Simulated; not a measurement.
**Molecular dynamics of CH₁₀BNSi₂ (part 2 of 4)**

CH₁₀BNSi₂; UKS PBE-D4/STO-3G. It belongs to a series of runs on one base structure; here: dynamics from the start.

Geometry of the input (Å):
```
C  -1.9131  -0.0364  -0.8649
Si -0.0608  -0.0751  -0.4766
Si 0.4821  -2.1213  0.3173
B  0.4473  1.3298  0.7964
N  1.5500  2.1447  0.5698
H  -2.1945  -0.8317  -1.5758
H  -2.5161  -0.1754  0.0480
H  -2.2072  0.9281  -1.3121
H  0.6478  0.1030  -1.7427
H  0.1036  -3.1819  -0.6063
H  -0.1739  -2.4032  1.5860
H  1.9161  -2.2421  0.5415
H  -0.1436  1.5165  1.8002
H  1.8727  2.8984  1.2259
H  2.1677  2.0958  -0.2773
```

### Log, continued
```
md step    97: t =    24.25 fs  T =  1163.6 K  F+E_penalty+E_count = -18885.02334330 eV  E_kin = 2.256046 eV  (27 SCF iters, 3 dispersion substeps)
md step    98: t =    24.50 fs  T =  1152.8 K  F+E_penalty+E_count = -18884.98745585 eV  E_kin = 2.235234 eV  (27 SCF iters, 3 dispersion substeps)
md step    99: t =    24.75 fs  T =  1135.9 K  F+E_penalty+E_count = -18884.95346702 eV  E_kin = 2.202410 eV  (27 SCF iters, 3 dispersion substeps)
md step   100: t =    25.00 fs  T =  1131.0 K  F+E_penalty+E_count = -18884.92390342 eV  E_kin = 2.192811 eV  (22 SCF iters, 3 dispersion substeps)
md step   101: t =    25.25 fs  T =  1119.1 K  F+E_penalty+E_count = -18884.89894165 eV  E_kin = 2.169886 eV  (22 SCF iters, 3 dispersion substeps)
md step   102: t =    25.50 fs  T =  1123.9 K  F+E_penalty+E_count = -18884.88019200 eV  E_kin = 2.179104 eV  (22 SCF iters, 3 dispersion substeps)
md step   103: t =    25.75 fs  T =  1126.4 K  F+E_penalty+E_count = -18884.86906120 eV  E_kin = 2.183965 eV  (23 SCF iters, 3 dispersion substeps)
md step   104: t =    26.00 fs  T =  1109.0 K  F+E_penalty+E_count = -18884.86536475 eV  E_kin = 2.150274 eV  (22 SCF iters, 3 dispersion substeps)
md step   105: t =    26.25 fs  T =  1115.6 K  F+E_penalty+E_count = -18884.87016025 eV  E_kin = 2.162949 eV  (23 SCF iters, 3 dispersion substeps)
md step   106: t =    26.50 fs  T =  1134.0 K  F+E_penalty+E_count = -18884.88419323 eV  E_kin = 2.198799 eV  (22 SCF iters, 3 dispersion substeps)
md step   107: t =    26.75 fs  T =  1133.1 K  F+E_penalty+E_count = -18884.90515839 eV  E_kin = 2.197034 eV  (22 SCF iters, 3 dispersion substeps)
md step   108: t =    27.00 fs  T =  1152.2 K  F+E_penalty+E_count = -18884.93221249 eV  E_kin = 2.233928 eV  (22 SCF iters, 3 dispersion substeps)
md step   109: t =    27.25 fs  T =  1172.9 K  F+E_penalty+E_count = -18884.96536434 eV  E_kin = 2.274160 eV  (27 SCF iters, 3 dispersion substeps)
md step   110: t =    27.50 fs  T =  1202.6 K  F+E_penalty+E_count = -18885.00142603 eV  E_kin = 2.331706 eV  (27 SCF iters, 3 dispersion substeps)
md step   111: t =    27.75 fs  T =  1205.6 K  F+E_penalty+E_count = -18885.03478484 eV  E_kin = 2.337459 eV  (28 SCF iters, 3 dispersion substeps)
md step   112: t =    28.00 fs  T =  1216.5 K  F+E_penalty+E_count = -18885.06172824 eV  E_kin = 2.358655 eV  (29 SCF iters, 3 dispersion substeps)
md step   113: t =    28.25 fs  T =  1233.4 K  F+E_penalty+E_count = -18885.08020803 eV  E_kin = 2.391416 eV  (28 SCF iters, 3 dispersion substeps)
md step   114: t =    28.50 fs  T =  1236.1 K  F+E_penalty+E_count = -18885.08613897 eV  E_kin = 2.396667 eV  (29 SCF iters, 3 dispersion substeps)
md step   115: t =    28.75 fs  T =  1237.0 K  F+E_penalty+E_count = -18885.07550809 eV  E_kin = 2.398390 eV  (29 SCF iters, 3 dispersion substeps)
md step   116: t =    29.00 fs  T =  1229.9 K  F+E_penalty+E_count = -18885.04891326 eV  E_kin = 2.384686 eV  (28 SCF iters, 3 dispersion substeps)
md step   117: t =    29.25 fs  T =  1204.9 K  F+E_penalty+E_count = -18885.01112927 eV  E_kin = 2.336122 eV  (28 SCF iters, 3 dispersion substeps)
md step   118: t =    29.50 fs  T =  1184.2 K  F+E_penalty+E_count = -18884.96751487 eV  E_kin = 2.296137 eV  (29 SCF iters, 3 dispersion substeps)
md step   119: t =    29.75 fs  T =  1166.8 K  F+E_penalty+E_count = -18884.92257979 eV  E_kin = 2.262308 eV  (29 SCF iters, 3 dispersion substeps)
md step   120: t =    30.00 fs  T =  1149.2 K  F+E_penalty+E_count = -18884.88253723 eV  E_kin = 2.228158 eV  (22 SCF iters, 3 dispersion substeps)
md step   121: t =    30.25 fs  T =  1123.9 K  F+E_penalty+E_count = -18884.85588326 eV  E_kin = 2.179106 eV  (25 SCF iters, 3 dispersion substeps)
md step   122: t =    30.50 fs  T =  1124.4 K  F+E_penalty+E_count = -18884.84618891 eV  E_kin = 2.180162 eV  (23 SCF iters, 3 dispersion substeps)
md step   123: t =    30.75 fs  T =  1114.6 K  F+E_penalty+E_count = -18884.85022216 eV  E_kin = 2.161009 eV  (23 SCF iters, 3 dispersion substeps)
md step   124: t =    31.00 fs  T =  1135.7 K  F+E_penalty+E_count = -18884.86425116 eV  E_kin = 2.201954 eV  (28 SCF iters, 3 dispersion substeps)
md step   125: t =    31.25 fs  T =  1156.0 K  F+E_penalty+E_count = -18884.88358198 eV  E_kin = 2.241349 eV  (28 SCF iters, 3 dispersion substeps)
md step   126: t =    31.50 fs  T =  1159.5 K  F+E_penalty+E_count = -18884.90436215 eV  E_kin = 2.248082 eV  (29 SCF iters, 3 dispersion substeps)
md step   127: t =    31.75 fs  T =  1160.3 K  F+E_penalty+E_count = -18884.92278848 eV  E_kin = 2.249734 eV  (28 SCF iters, 3 dispersion substeps)
md step   128: t =    32.00 fs  T =  1173.0 K  F+E_penalty+E_count = -18884.93530194 eV  E_kin = 2.274276 eV  (28 SCF iters, 3 dispersion substeps)
md step   129: t =    32.25 fs  T =  1179.9 K  F+E_penalty+E_count = -18884.94016950 eV  E_kin = 2.287681 eV  (28 SCF iters, 3 dispersion substeps)
md step   130: t =    32.50 fs  T =  1187.1 K  F+E_penalty+E_count = -18884.93754666 eV  E_kin = 2.301668 eV  (28 SCF iters, 3 dispersion substeps)
md step   131: t =    32.75 fs  T =  1183.3 K  F+E_penalty+E_count = -18884.92894749 eV  E_kin = 2.294357 eV  (29 SCF iters, 3 dispersion substeps)
md step   132: t =    33.00 fs  T =  1168.0 K  F+E_penalty+E_count = -18884.91652622 eV  E_kin = 2.264577 eV  (28 SCF iters, 3 dispersion substeps)
md step   133: t =    33.25 fs  T =  1177.5 K  F+E_penalty+E_count = -18884.90207428 eV  E_kin = 2.283125 eV  (22 SCF iters, 3 dispersion substeps)
md step   134: t =    33.50 fs  T =  1162.7 K  F+E_penalty+E_count = -18884.88827267 eV  E_kin = 2.254426 eV  (23 SCF iters, 3 dispersion substeps)
md step   135: t =    33.75 fs  T =  1148.9 K  F+E_penalty+E_count = -18884.87886334 eV  E_kin = 2.227528 eV  (23 SCF iters, 3 dispersion substeps)
md step   136: t =    34.00 fs  T =  1139.6 K  F+E_penalty+E_count = -18884.87453844 eV  E_kin = 2.209660 eV  (23 SCF iters, 3 dispersion substeps)
md step   137: t =    34.25 fs  T =  1155.8 K  F+E_penalty+E_count = -18884.87714349 eV  E_kin = 2.240904 eV  (23 SCF iters, 3 dispersion substeps)
md step   138: t =    34.50 fs  T =  1168.4 K  F+E_penalty+E_count = -18884.88909011 eV  E_kin = 2.265374 eV  (23 SCF iters, 3 dispersion substeps)
md step   139: t =    34.75 fs  T =  1183.7 K  F+E_penalty+E_count = -18884.90948203 eV  E_kin = 2.295140 eV  (22 SCF iters, 3 dispersion substeps)
md step   140: t =    35.00 fs  T =  1185.1 K  F+E_penalty+E_count = -18884.93586480 eV  E_kin = 2.297787 eV  (23 SCF iters, 3 dispersion substeps)
md step   141: t =    35.25 fs  T =  1195.3 K  F+E_penalty+E_count = -18884.96663676 eV  E_kin = 2.317515 eV  (26 SCF iters, 3 dispersion substeps)
md step   142: t =    35.50 fs  T =  1218.8 K  F+E_penalty+E_count = -18885.00045844 eV  E_kin = 2.363119 eV  (22 SCF iters, 3 dispersion substeps)
md step   143: t =    35.75 fs  T =  1225.3 K  F+E_penalty+E_count = -18885.03472102 eV  E_kin = 2.375716 eV  (28 SCF iters, 3 dispersion substeps)
md step   144: t =    36.00 fs  T =  1235.1 K  F+E_penalty+E_count = -18885.06748441 eV  E_kin = 2.394790 eV  (26 SCF iters, 3 dispersion substeps)
md step   145: t =    36.25 fs  T =  1251.3 K  F+E_penalty+E_count = -18885.09867475 eV  E_kin = 2.426225 eV  (27 SCF iters, 3 dispersion substeps)
md step   146: t =    36.50 fs  T =  1264.1 K  F+E_penalty+E_count = -18885.12743356 eV  E_kin = 2.450982 eV  (26 SCF iters, 3 dispersion substeps)
md step   147: t =    36.75 fs  T =  1282.5 K  F+E_penalty+E_count = -18885.15180834 eV  E_kin = 2.486606 eV  (27 SCF iters, 3 dispersion substeps)
md step   148: t =    37.00 fs  T =  1289.6 K  F+E_penalty+E_count = -18885.16976838 eV  E_kin = 2.500449 eV  (27 SCF iters, 3 dispersion substeps)
md step   149: t =    37.25 fs  T =  1300.4 K  F+E_penalty+E_count = -18885.17875594 eV  E_kin = 2.521316 eV  (27 SCF iters, 3 dispersion substeps)
these checks for a lower state are left out or cut short: starts, cluster_reference, orbital_swaps, neighbouring_geometries, increment
593 factors; integrals over basis functions are off by at most 1.8e-5 eV
mean field -18884.83542404 eV, -694.0049012324 hartree, gradient 1.5e-5 eV, S^2 0.000000; 0 other end points of the search recorded, 0 dependent functions left out
the calculation of the forces begins
reference -18884.83545273 eV, -694.0049022865 hartree; 28, 28 occupied and 15, 15 virtual orbitals, 593 factors
593 factors; integrals over basis functions are off by at most 1.8e-5 eV
mean field -18884.83542404 eV, -694.0049012324 hartree, gradient 1.5e-5 eV, S^2 0.000000; 1 other end points of the search recorded, 0 dependent functions left out
the calculation of the forces begins
reference -18884.83545273 eV, -694.0049022865 hartree; 28, 28 occupied and 15, 15 virtual orbitals, 593 factors
md step   150: t =    37.50 fs  T =  1309.7 K  F+E_penalty+E_count = -18885.17727293 eV  E_kin = 2.539378 eV  (26 SCF iters, 3 dispersion substeps)
```

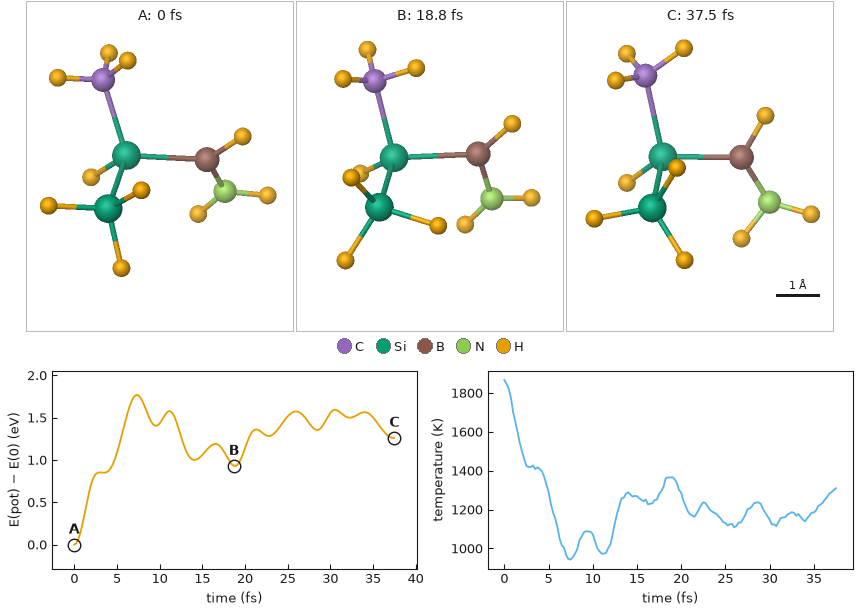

**Figure 1.** Frames of the molecular dynamics (ball-and-stick, seen at a tilt) above the curves, on which the letters mark them. The trajectory kept here has 151 frames over 37.5 fs. The temperature starts at 1867 K, ranges from 943 to 1867 K and averages 1198 K over the second half. The potential energy ends 1.262 eV above its first value. After an unweighted best fit of the last frame on the first, the root-mean-square displacement is 1.05 Å, and H11 has moved furthest (2.16 Å).

```
Total energy: -18885.17730162 eV, -694.0174650014 hartree
Atom 0 at    -1.852208    -0.094285    -1.176367 Å, force     1.777568     1.902933     3.011867 eV/Å
Atom 1 at     0.133648     0.004816    -0.649032 Å, force    -2.601758    -1.072929    -0.237716 eV/Å
Atom 2 at     0.461406    -1.967445     0.391298 Å, force    -0.870179     0.797862     1.091441 eV/Å
Atom 3 at     0.216271     1.298217     0.716762 Å, force    -0.228793     1.790089     0.823305 eV/Å
Atom 4 at     1.423835     1.825703     1.218368 Å, force     0.580703    -2.470899    -1.556820 eV/Å
Atom 5 at    -2.045625    -1.120294    -1.333308 Å, force    -0.779891    -1.922884    -0.492109 eV/Å
Atom 6 at    -2.632619     0.335637    -0.402941 Å, force     2.105762    -0.902946    -1.300955 eV/Å
Atom 7 at    -1.966119     0.457159    -2.078108 Å, force    -0.411949     0.724090    -1.593981 eV/Å
Atom 8 at     1.134579     0.081618    -1.677502 Å, force     0.030764     0.258071    -0.796440 eV/Å
Atom 9 at    -0.819435    -2.070413     1.102572 Å, force     0.279617    -0.535668    -0.134174 eV/Å
Atom 10 at     1.463363    -2.101407     1.448018 Å, force     0.124770     0.205845    -0.306258 eV/Å
Atom 11 at     0.622378    -3.035596    -0.529536 Å, force     0.043192    -0.836459    -0.505803 eV/Å
Atom 12 at    -0.838761     1.674688     1.097908 Å, force     0.352024     0.107093     0.512887 eV/Å
Atom 13 at     1.585505     2.171330     2.181304 Å, force     0.075336     0.626629     0.571909 eV/Å
Atom 14 at     2.262279     1.239645     0.855201 Å, force    -0.477165     1.329173     0.912845 eV/Å
Dipole moment:     0.435370     0.089466     0.140144 e Å
```

### Trajectory as extended XYZ (Å, eV, eV/Å), 31 of the 151 frames kept, from step=0 to step=150
```
15
Properties=species:S:1:pos:R:3:forces:R:3 step=0 time_fs=0.0 energy=-18886.43941 temperature=1866.7
C    -1.9131   -0.0364   -0.8649    0.0019   0.0035   0.0011
Si   -0.0608   -0.0751   -0.4766   -0.0048  -0.0057   0.0081
Si    0.4821   -2.1213    0.3173    0.0067   0.0050   0.0007
B     0.4473    1.3298    0.7964    0.0030   0.0013   0.0019
N     1.5500    2.1447    0.5698   -0.0081   0.0068   0.0146
H    -2.1945   -0.8317   -1.5758   -0.0013  -0.0025  -0.0016
H    -2.5161   -0.1754    0.0480    0.0009   0.0003   0.0000
H    -2.2072    0.9281   -1.3121    0.0010   0.0016  -0.0003
H     0.6478    0.1030   -1.7427    0.0014  -0.0017   0.0002
H     0.1036   -3.1819   -0.6063    0.0004   0.0004  -0.0010
H    -0.1739   -2.4032    1.5860    0.0010   0.0018  -0.0046
H     1.9161   -2.2421    0.5416   -0.0052  -0.0015   0.0001
H    -0.1436    1.5165    1.8002    0.0131   0.0031  -0.0151
H     1.8727    2.8984    1.2259   -0.0025  -0.0056  -0.0020
H     2.1677    2.0958   -0.2773   -0.0077  -0.0068  -0.0022
15
Properties=species:S:1:pos:R:3:forces:R:3 step=5 time_fs=1.2 energy=-18886.05172 temperature=1650.4
C    -1.8831   -0.0441   -0.8525   -0.2073   0.5559  -3.8968
Si   -0.0668   -0.0731   -0.4918    1.4059   0.1815   0.0245
Si    0.4790   -2.1185    0.3164    0.5047   0.4276   1.0342
B     0.4306    1.3312    0.8008    0.3856   0.1258  -0.4774
N     1.5541    2.1356    0.6029   -0.9446  -3.5407  -4.1768
H    -2.1707   -0.8590   -1.6042    0.2638   0.9121   1.1141
H    -2.4779   -0.1394    0.0158   -1.1614  -0.2289   1.5977
H    -2.1538    0.9385   -1.3717    0.1945  -1.1371   0.7747
H     0.7023    0.1622   -1.7490   -0.4700  -0.2059   0.4831
H     0.0312   -3.1875   -0.5231   -0.1544  -0.4682  -0.4491
H    -0.1565   -2.3481    1.6406    0.3869   0.1219  -0.5918
H     1.9501   -2.2514    0.4749   -0.6870  -0.0014  -0.0223
H    -0.1951    1.5476    1.7479   -0.3277   0.0305   0.7120
H     1.8842    2.8593    1.1738    1.2635   2.9855   2.3937
H     2.1027    2.0588   -0.3291   -0.4526   0.2413   1.4801
15
Properties=species:S:1:pos:R:3:forces:R:3 step=10 time_fs=2.5 energy=-18885.60619 temperature=1424.3
C    -1.8534   -0.0506   -0.8459   -0.7423   0.7244  -5.7806
Si   -0.0716   -0.0709   -0.5074    2.7843   0.3232   0.2634
Si    0.4758   -2.1155    0.3163    0.8210   0.5507   1.4926
B     0.4149    1.3323    0.8053    0.4706   0.2696  -0.5031
N     1.5577    2.1239    0.6323   -1.2879  -4.4096  -5.4258
H    -2.1444   -0.8741   -1.6172    0.3108   1.1995   1.6444
H    -2.4522   -0.1067    0.0064   -1.6108  -0.2340   2.0953
H    -2.0970    0.9288   -1.4233    0.1287  -1.4848   1.2231
H     0.7515    0.2173   -1.7468   -0.8263  -0.3919   0.7372
H    -0.0415   -3.2025   -0.4511   -0.1719  -0.5396  -0.5328
H    -0.1360   -2.2897    1.6881    0.6590   0.1555  -1.0356
H     1.9767   -2.2599    0.4080   -1.2067  -0.0124   0.0260
H    -0.2521    1.5777    1.7069   -0.4504  -0.0014   0.9973
H     1.9155    2.8617    1.1561    1.4352   3.4002   2.4876
H     2.0301    2.0257   -0.3627   -0.3134   0.4507   2.3109
15
Properties=species:S:1:pos:R:3:forces:R:3 step=15 time_fs=3.8 energy=-18885.58468 temperature=1417.5
C    -1.8258   -0.0566   -0.8467   -2.1252   0.6563  -4.6117
Si   -0.0750   -0.0680   -0.5218    4.0235   0.3793   0.6924
Si    0.4732   -2.1120    0.3171    0.7388   0.3133   1.3839
B     0.4001    1.3337    0.8094    0.0143   0.4239  -0.0082
N     1.5594    2.1080    0.6568   -0.2642  -1.6761  -3.3857
H    -2.1154   -0.8718   -1.6012    0.1204   0.7489   1.4134
H    -2.4488   -0.0796    0.0265   -0.7578  -0.1093   0.8263
H    -2.0362    0.8919   -1.4574   -0.1738  -0.9790   1.1573
H     0.7899    0.2668   -1.7349   -1.0348  -0.5375   0.7746
H    -0.1185   -3.2261   -0.3899    0.0306  -0.1722  -0.3194
H    -0.1054   -2.2319    1.7236    0.7923   0.1279  -1.2577
H     1.9856   -2.2709    0.3402   -1.4051  -0.0417   0.1214
H    -0.3154    1.6073    1.6804   -0.2038  -0.1500   0.7642
H     1.9654    2.9103    1.1750   -0.0739   0.4601   0.3719
H     1.9522    1.9972   -0.3623    0.3189   0.5562   2.0773
15
Properties=species:S:1:pos:R:3:forces:R:3 step=20 time_fs=5.0 energy=-18885.35327 temperature=1291.2
C    -1.8008   -0.0614   -0.8538   -3.3866   0.6288  -1.7803
Si   -0.0759   -0.0647   -0.5353    4.9307   0.3201   1.3428
Si    0.4708   -2.1082    0.3188    0.3449  -0.0955   0.8236
B     0.3850    1.3359    0.8138   -0.7180   0.5913   0.6808
N     1.5594    2.0901    0.6785    0.4105   0.7334  -0.9461
H    -2.0867   -0.8574   -1.5606   -0.2947  -0.4213   0.4573
H    -2.4576   -0.0570    0.0542    0.4268  -0.0316  -0.7712
H    -1.9777    0.8387   -1.4732   -0.6204   0.2520   0.5124
H     0.8100    0.3046   -1.7136   -1.0248  -0.5921   0.5598
H    -0.1986   -3.2547   -0.3355    0.4069   0.4447   0.0052
H    -0.0588   -2.1721    1.7403    0.7546   0.0519  -1.1372
H     1.9752   -2.2814    0.2737   -1.2902  -0.1013   0.2185
H    -0.3799    1.6367    1.6664    0.2700  -0.3754   0.2785
H     2.0118    2.9655    1.1973   -1.3734  -1.9188  -1.0502
H     1.8797    1.9763   -0.3301    1.1639   0.5139   0.8064
```

The PBE-D4/STO-3G dynamics run behind this (15 atoms in its input) took 6.2 min on one thread of Intel Xeon 6975P-C (Granite Rapids). Launch command: `dft run input.yaml --threads 1 --pin off --max-ram 2048MiB --backend cpu --events-out ev --progress --plain --runs-dir out`. The host was shared, and the program was a development build.
